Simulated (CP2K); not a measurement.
# C2H6Ga (SMILES C[Ga]C): PM6

What is the vertical ionisation energy of C2H6Ga at PM6? 

Program for the calculation: CP2K 2026.2.

10 further runs of the same task are left out: 8 that didn't finish, 2 set aside as unsound or not needed. Runs told in other sessions of the task aren't counted.

## 1. The system as given

The species is C2H6Ga (9 atoms), meant as a doublet with charge 0. As SMILES, `C[Ga]C`. Geometry: relaxed at PBE0-D4/def2-TZVP.

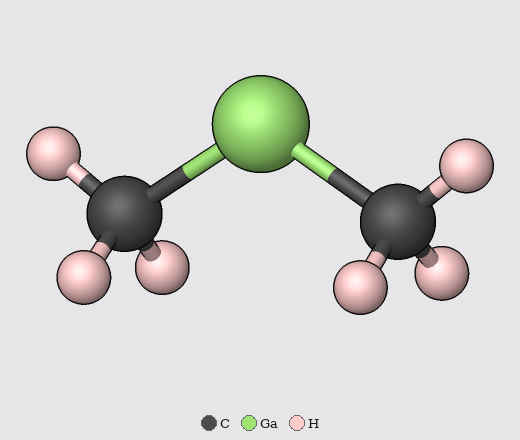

The structure, seen from a chosen angle (carbon dark grey, gallium green, hydrogen pink).

## 2. The energy at PM6

molecule.xyz reads:

```xyz
9

C     -1.246620     1.163020     0.175280
Ga     0.456630     0.385560     0.873010
C      1.273950    -1.139610    -0.126050
H     -2.014290     0.382510     0.177460
H     -1.092470     1.479700    -0.861100
H     -1.602690     2.011340     0.758180
H      2.201980    -1.496820     0.318200
H      1.469380    -0.822030    -1.155250
H      0.554120    -1.963680    -0.159730
```

qs.inp reads:

```
&FORCE_EVAL
 METHOD Quickstep
 &DFT
  CHARGE 0
  MULTIPLICITY 2
  UNRESTRICTED_KOHN_SHAM T
  # Quickstep
  &QS
   METHOD PM6
   EPS_DEFAULT 1.0E-10
   &SE
    &COULOMB
     CUTOFF [angstrom] 50
     RC_RANGE [angstrom] 0
    &END COULOMB
    &EXCHANGE
     CUTOFF [angstrom] 50
     RC_RANGE [angstrom] 0
    &END EXCHANGE
   &END SE
  &END QS
  # no periodic images
  &POISSON
   PERIODIC NONE
   POISSON_SOLVER ANALYTIC
  &END POISSON
  # SCF settings
  &SCF
   SCF_GUESS ATOMIC
   EPS_SCF 1.0E-07
   MAX_SCF 30
   &OT ON
    MINIMIZER DIIS
    PRECONDITIONER FULL_ALL
   &END OT
   &OUTER_SCF
    EPS_SCF 1.0E-07
    MAX_SCF 10
   &END OUTER_SCF
  &END SCF
  # extra output
  &PRINT
   &MOMENTS
    PERIODIC F
    REFERENCE COM
    MAX_MOMENT 1
   &END MOMENTS
   &MO_CUBES
    NLUMO 3
    NHOMO -1
    WRITE_CUBE F
   &END MO_CUBES
   &HIRSHFELD OFF
   &END HIRSHFELD
  &END PRINT
 &END DFT
 &SUBSYS
  &CELL
   ABC [angstrom] 16.2 16 14
   PERIODIC NONE
  &END CELL
  &TOPOLOGY
   COORD_FILE_NAME molecule.xyz
   COORD_FILE_FORMAT XYZ
   &CENTER_COORDINATES
   &END CENTER_COORDINATES
  &END TOPOLOGY
 &END SUBSYS
&END FORCE_EVAL
&GLOBAL
 PROJECT qs
 RUN_TYPE ENERGY
 PRINT_LEVEL MEDIUM
&END GLOBAL
```

Launch:

```sh
$ OMP_NUM_THREADS=1 cp2k.psmp -i qs.inp -o qs.out
```

The program printed, cut to the lines that bear on the results:

```text
CP2K| version string:                                       CP2K version 2026.2
[...]
 GLOBAL| Method name                                                        CP2K
[...]
 GLOBAL| Run type                                                         ENERGY
[...]
                             - Atoms:                                          9
[...]
                             - Spherical basis functions:                     18
[...]
 Number of electrons:                                                          9
[...]
     1 OT DIIS     0.15E+00    0.0     0.22555496       -10.0112901022 -1.00E+01
[...]
    18 OT DIIS     0.15E+00    0.0     0.00000009       -14.1495081275 -5.03E-11
  *** SCF run converged in    18 steps ***
  Core-core repulsion energy [eV]:                            728.82233397637492
  Core Hamiltonian energy [eV]:                              -607.32064249267444
  Two-electron integral energy [eV]:                        -1013.05877704481668
  Electronic energy [eV]:                                   -1113.85003101508278
  Total energy [eV]:                                         -385.02769703870791
  Atomic reference energy [eV]:                               386.28465884567095
  Heat of formation [kcal/mol]:                                28.98623016891473
[...]
 SE_DIPOLE| Moment [Debye]          0.39565124       0.33588158       0.74086362
 SE_DIPOLE| Derivative [a.u.]       0.00000000       0.00000000       0.00000000
 *** WARNING in qs_scf_post_se.F:140 :: Printing of MO cube files not ***
 *** implemented for Semi-Empirical method.                           ***
 ENERGY| Total FORCE_EVAL ( QS ) energy [hartree]            -14.149508127494205
[...]
```

Run time: 1.4 s. Hardware: 1 thread of Arm Neoverse N1, shared host; peak memory 0.14 GiB.

## 3. The singlet cation, same level

molecule.xyz is that of step 2.

gas.inp reads:

```
&GLOBAL
  PROJECT gas
  RUN_TYPE ENERGY
  PRINT_LEVEL MEDIUM
&END
&FORCE_EVAL
  METHOD Quickstep
  &DFT
    CHARGE 1
    &QS
      METHOD PM6
      EPS_DEFAULT 1.0E-10
      &SE
        &COULOMB
          CUTOFF [angstrom] 50
          RC_RANGE [angstrom] 0
        &END
        &EXCHANGE
          CUTOFF [angstrom] 50
          RC_RANGE [angstrom] 0
        &END
      &END
    &END
    &POISSON
      PERIODIC NONE
      POISSON_SOLVER ANALYTIC
    &END
    &SCF
      SCF_GUESS ATOMIC
      EPS_SCF 1.0E-07
      MAX_SCF 30
      &OT
        MINIMIZER DIIS
        PRECONDITIONER FULL_ALL
      &END
      &OUTER_SCF
        EPS_SCF 1.0E-07
        MAX_SCF 10
      &END
    &END
    &PRINT
      &MOMENTS
        PERIODIC F
        REFERENCE COM
        MAX_MOMENT 1
      &END
      &MO_CUBES
        NLUMO 3
        NHOMO -1
        WRITE_CUBE F
      &END
      &HIRSHFELD OFF
      &END
    &END
  &END
  &SUBSYS
    &CELL
      ABC 16.2 16 14
      PERIODIC NONE
    &END
    &TOPOLOGY
      COORD_FILE_NAME molecule.xyz
      COORD_FILE_FORMAT XYZ
      &CENTER_COORDINATES
      &END
    &END
  &END
&END
```

Launch:

```sh
$ OMP_NUM_THREADS=1 cp2k.psmp -i gas.inp -o gas.out
```

The program printed, cut to the lines that bear on the results:

```text
CP2K| version string:                                       CP2K version 2026.2
[...]
 GLOBAL| Method name                                                        CP2K
[...]
 GLOBAL| Run type                                                         ENERGY
[...]
                             - Atoms:                                          9
[...]
                             - Spherical basis functions:                     18
[...]
 Number of electrons:                                                         16
[...]
     1 OT DIIS     0.15E+00    0.0     0.44437501        -9.6207462080 -9.62E+00
[...]
    10 OT DIIS     0.15E+00    0.0     0.00000007       -13.8550786596 -3.48E-13
  *** SCF run converged in    10 steps ***
  Core-core repulsion energy [eV]:                            728.82233397637492
  Core Hamiltonian energy [eV]:                              -584.22216718289974
  Two-electron integral energy [eV]:                        -1043.23206112321986
  Electronic energy [eV]:                                   -1105.83819774450944
  Total energy [eV]:                                         -377.01586376813475
  Atomic reference energy [eV]:                               386.28465884567095
  Heat of formation [kcal/mol]:                               213.74350916445127
[...]
 SE_DIPOLE| Moment [Debye]          0.18329653       0.15684981       0.33346413
 SE_DIPOLE| Derivative [a.u.]       0.00000000       0.00000000       0.00000000
 *** WARNING in qs_scf_post_se.F:140 :: Printing of MO cube files not ***
 *** implemented for Semi-Empirical method.                           ***
 ENERGY| Total FORCE_EVAL ( QS ) energy [hartree]            -13.855078659562430
[...]
```

It took 0.79 s on 1 thread of Arm Neoverse N1, shared host; peak memory 0.14 GiB.

## 4. Summary of results

At PM6:

```
                                          quantity           value
                      doublet C2H6Ga: total energy    -14.14951 Eh
                     doublet C2H6Ga: dipole moment          0.90 D
                 doublet C2H6Ga: heat of formation   29.0 kcal/mol
                      singlet cation: total energy    -13.85508 Eh
                 singlet cation: heat of formation  213.7 kcal/mol
vertical ionisation energy (to the singlet cation)        8.012 eV
```

In words: The vertical ionisation energy comes to 8.01 eV (185 kcal/mol). Only the singlet of the ionised species was computed; a triplet could lie lower.
